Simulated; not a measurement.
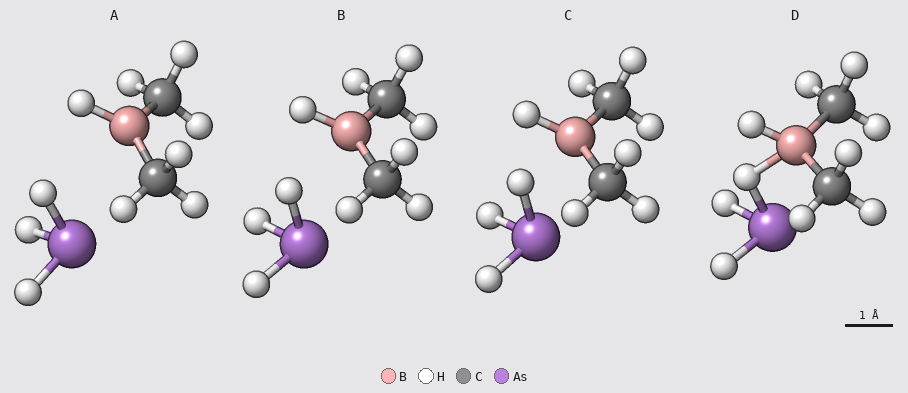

4 geometries from one relaxation of C2H10AsB (started from a transition state, displaced along its imaginary mode), in shuffled order. The picture is a ball-and-stick view, seen from a free direction.

Theory: RKS PBE0-D4/def2-TZVP. Set-up: force threshold 0.005 eV/Å; at most 200 steps.

**Order the frames from highest to lowest energy.**

D, C, B, A. They are steps 0, 5, 8, 22, at +53.3 kJ/mol, +9.35 kJ/mol, +2.67 kJ/mol relative to the last. Over 22 geometry steps the energy falls by 53.3 kJ/mol. The largest force component goes from 3.2 to 0.0013 eV/Å. The largest moves after the best rigid fit, 0.81 Å, are those of H atoms. Largest moves by element: H 0.81 Å, As 0.64 Å, B 0.63 Å, C 0.27 Å. Near-neighbour distances that change, for instance: B–H 1.407 → 2.689 Å, As–B 2.354 → 3.548 Å, As–C 3.015 → 3.818 Å, B–H 1.116 → 1.205 Å. Bonds break, among them: B–H (1.41 → 2.69 Å). Among the angles between lasting bonds that change: H–As–H 82.6° → 91.7°, C–B–C 119.1° → 123.7°, H–B–C 115.4° → 118.0°.

Timing: the PBE0-D4/def2-TZVP run behind this (14 atoms in its input) took 2.2 min of wall time on 8 threads of Intel Xeon at 2.5 GHz. Launch command: `dft run in.yaml --threads 8 --pin off --events-out ev --progress --plain --max-ram 19148MiB`. The host was shared, and the program was a development build.
